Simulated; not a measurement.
# Match the bands to the compounds

GeF₂, SnF₂ and PbF₂ in single layers of one structure, each computed with PBE. They differ in one element alone, Ge, Sn and Pb, which stand in one column of the periodic table. Each panel has its zero at its own valence-band top.

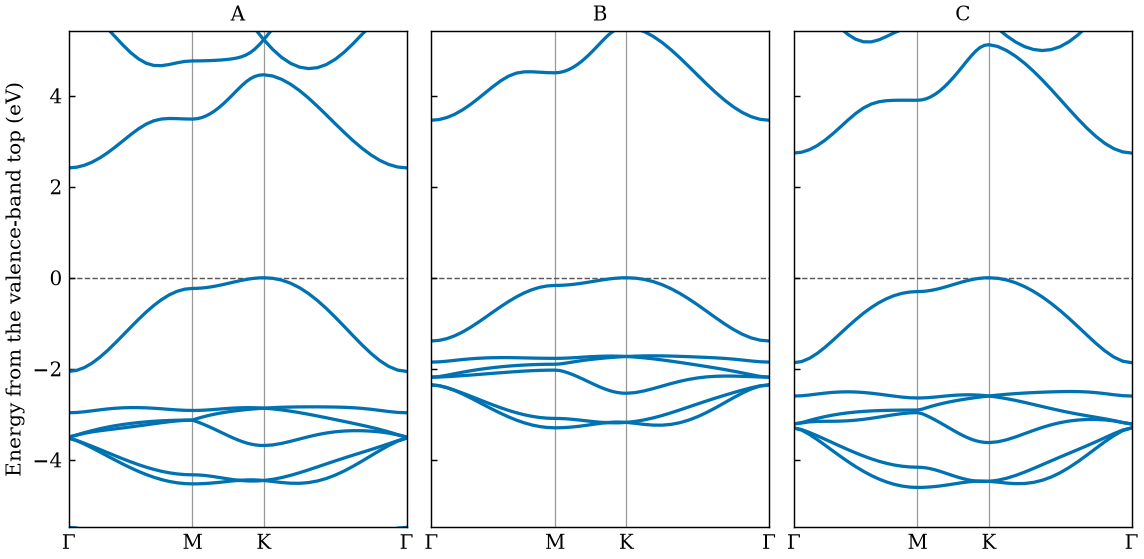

**Which panel shows which compound? In these runs the gaps are 2.74 eV for GeF₂, 2.41 eV for SnF₂ and 3.46 eV for PbF₂.**

A is SnF₂, B is PbF₂ and C is GeF₂.

| compound | a (Å) | gap on the path (eV) | kind | valence top | conduction bottom |
| --- | --- | --- | --- | --- | --- |
| GeF₂ | 3.60 | 2.74 | indirect | K | Γ |
| SnF₂ | 3.89 | 2.41 | indirect | K | Γ |
| PbF₂ | 3.97 | 3.46 | indirect | K | Γ |

All three gaps are indirect on this path. Spin–orbit coupling is left out, which matters most for the heaviest of them.

What the underlying runs cost (SCF, bands and DOS, PBE-D3(BJ), 3 atoms, cutoff 420 eV), on shared hosts:

| formula | k-mesh | hardware | wall time |
| --- | --- | --- | --- |
| GeF2 | 24×24×1 | 2 threads of Arm Neoverse V2 | 14 s |
| SnF2 | 18×18×1 | 2 threads of AMD EPYC (Zen 3) | 34 s |
| PbF2 | 18×18×1 | 2 threads of Arm Neoverse V1 | 15 s |
